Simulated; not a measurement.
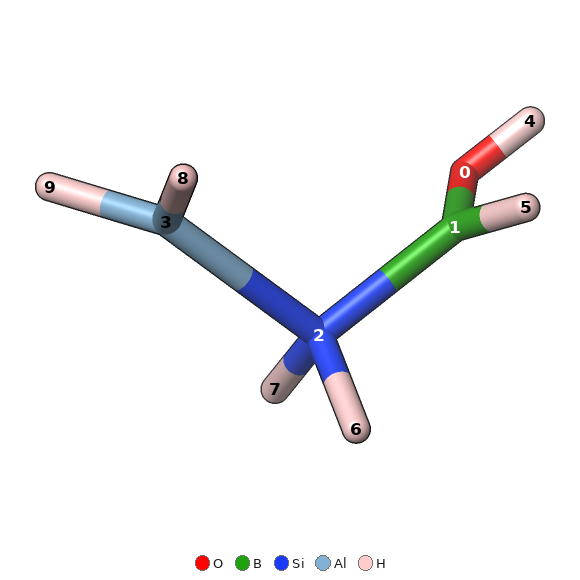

Starting geometry of the run. Atoms are numbered from 0, in the order of the input.

Input file:

```yaml
crystal:
  periodic: [false, false, false]
  atoms:
    - {symbol: O, position_ang: [-1.608056, 1.723645, -0.121361]}
    - {symbol: B, position_ang: [-0.351433, 1.413421, 0.271993]}
    - {symbol: Si, position_ang: [0.695543, 0.027935, -0.759281]}
    - {symbol: Al, position_ang: [0.360784, -2.141042, 0.337557]}
    - {symbol: H, position_ang: [-2.040061, 2.368332, 0.446731]}
    - {symbol: H, position_ang: [0.100286, 1.928505, 1.264512]}
    - {symbol: H, position_ang: [2.150626, 0.361417, -0.684389]}
    - {symbol: H, position_ang: [0.301886, -0.035603, -2.196497]}
    - {symbol: H, position_ang: [0.994300, -2.413153, 1.770857]}
    - {symbol: H, position_ang: [-0.520774, -3.284657, -0.327124]}
basis:
  gaussian: {orbitals: "6-31G*"}
hamiltonian: {xc: {name: PBE}, dispersion: d3bjatm}
md: {timestep: 0.5 fs, n_steps: 20, ensemble: nve, temperature: 700, initial_velocities: maxwell_boltzmann, seed: 795}
```

It was started with:

```sh
dft run in.yaml --threads 2 --pin off --events-out ev --progress --plain --max-ram 4352MiB
```

Output (its end):

```
mean field -17282.86586788 eV, -635.1336058972 hartree, gradient 1.4e-5 eV, S^2 0.000000; 1 other end points of the search recorded, 0 dependent functions left out
the calculation of the forces begins
reference -17282.86591767 eV, -635.1336077271 hartree; 23, 23 occupied and 57, 57 virtual orbitals, 958 factors
md step    20: t =    10.00 fs  T =   377.5 K  F+E_penalty+E_count = -17283.04637424 eV  E_kin = 0.390373 eV  conserved = -17282.65600136 eV  (27 SCF iters, 3 dispersion substeps)
Total energy: -17283.04642404 eV, -635.1402412137 hartree
Atom 0 at    -1.639683     1.737010    -0.120718 Å, force     1.487442    -0.308370     0.358834 eV/Å
Atom 1 at    -0.361975     1.339079     0.292716 Å, force    -1.274066    -0.332004    -1.864538 eV/Å
Atom 2 at     0.733121     0.088868    -0.805508 Å, force     1.102525    -0.717579    -0.380401 eV/Å
Atom 3 at     0.339783    -2.181070     0.382149 Å, force     0.245255     0.692039    -0.363692 eV/Å
Atom 4 at    -1.844396     2.417593     0.536999 Å, force    -0.796946     0.386308     0.306601 eV/Å
Atom 5 at     0.064185     1.675931     1.312292 Å, force     0.443498     0.633571     1.302053 eV/Å
Atom 6 at     2.239125     0.620147    -0.941407 Å, force    -1.128759    -0.528963     0.367620 eV/Å
Atom 7 at     0.330760    -0.186849    -2.244016 Å, force    -0.113122     0.196101     0.184030 eV/Å
Atom 8 at     0.931710    -2.390175     1.879658 Å, force    -0.152244    -0.143403    -0.176059 eV/Å
Atom 9 at    -0.604930    -3.252957    -0.407514 Å, force     0.186417     0.122300     0.265553 eV/Å
Dipole moment:    -0.143215     0.211372     0.307945 e Å
```

The calculation finished and met its thresholds.

Cost: the calculation behind this (10 atoms in its input) needed 12 s of wall time on 2 threads of AMD EPYC 9B45. The host was shared, and the program was a development build.
